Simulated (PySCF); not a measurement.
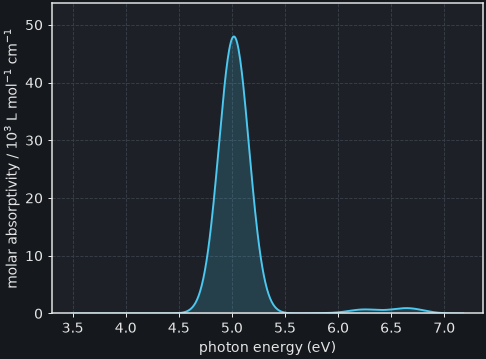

Computed absorption of C₆H₉ClO₂, SMILES CC/C(=C/C(=O)Cl)OC. Vertical TDDFT excitations, PBE0/def2-SVPD (IEF-PCM cyclohexane) in PySCF 2.14.0, at a PBE0-D3(BJ)/def2-SVP geometry (no frequency check). Only the first 6 singlet excitations are included; each is broadened by a Gaussian of 1/e half-width 0.20 eV.

### Where is the maximum of the broadened curve, and how high is it?

At about 5.0 eV (247 nm), with ε near 48000 L mol⁻¹ cm⁻¹.

### Does any vertical transition fall in the visible?

No singlet lies below 3.1 eV (beyond 400 nm), so at this level no vertical transition falls in the visible.

### List the transitions behind the spectrum.

```
state  E (eV)  λ (nm)      f        main character
   S1    4.69     264  0.000  HOMO−1 → LUMO (97 %)
   S2    5.02     247  0.593    HOMO → LUMO (97 %)
   S3    5.89     211  0.001  HOMO−2 → LUMO (98 %)
   S4    6.24     199  0.008  HOMO−3 → LUMO (89 %)
   S5    6.55     189  0.003  HOMO → LUMO+1 (82 %)
   S6    6.68     186  0.009  HOMO → LUMO+2 (81 %)
```

Known limits of this run: one conformer of a flexible molecule; core orbitals are frozen in the response.

Time and hardware: the TDDFT PBE0/def2-SVPD run behind this (18 atoms in its input) took 53 s on one thread of Arm Neoverse V2, with a peak memory of 1.2 GiB. The host was shared with other jobs.
